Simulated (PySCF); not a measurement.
C₅H₅Br₂NbO (NbCpOBr2)

Input file:

```
{"job": {"kind": "uv", "xc": "CAM-B3LYP", "basis": "def2-SVPD", "ip": true, "nstates": 10}, "charge": 0, "multiplicity": 1}
Nb     0.234362     0.001301    -1.313109
C     -1.246326    -0.104579     0.764162
C     -0.515389     1.101615     0.791496
C      0.870660     0.780724     0.861656
C      0.990166    -0.628604     0.873326
C     -0.319471    -1.174806     0.791115
H     -2.326459    -0.198259     0.658723
H     -0.932974     2.105781     0.745196
H      1.695637     1.492255     0.880717
H      1.921768    -1.192117     0.898526
H     -0.566867    -2.234371     0.753456
O      1.826836     0.003010    -1.881603
Br    -0.823732     1.950267    -2.390786
Br    -0.827640    -1.946026    -2.389667
```

Run with:

```sh
OMP_NUM_THREADS=1 python probes_run.py task.json out
```

Geometry: PBE0-D3(BJ)/def2-SVP; core potentials replace the inner electrons of Nb.

Computed with CAM-B3LYP/def2-SVPD, SCF density, gas phase, scalar-relativistic core potentials on the heavy atoms (PySCF 2.14.0).

Question: Predict the electron density and electron localisation function between the atoms.

Answer: C–C (1.41 Å): ρ is about 2 e/Å³ halfway; the ELF peaks at about 0.95 between the atoms; a covalent bond.
C–H (1.09 Å): the density is about 2 e/Å³ at the midpoint; the ELF climbs to about 1 towards the hydrogen, as it does in any bond to H (an ordinary covalent bond to hydrogen).

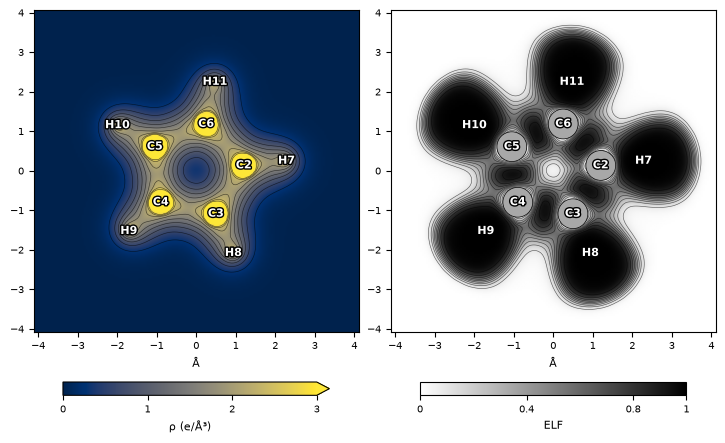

Computed electron density and electron localisation function on the plane of atoms C4, C3 and H8, in this order. Grey discs cover the atomic cores in the ELF map. 

Run time: the TDDFT CAM-B3LYP/def2-SVPD run behind this (14 atoms in its input) needed 14 min of wall time on one thread of Arm Neoverse V1, with a peak memory of 1.8 GiB. The host was shared with other jobs, which can slow a run.
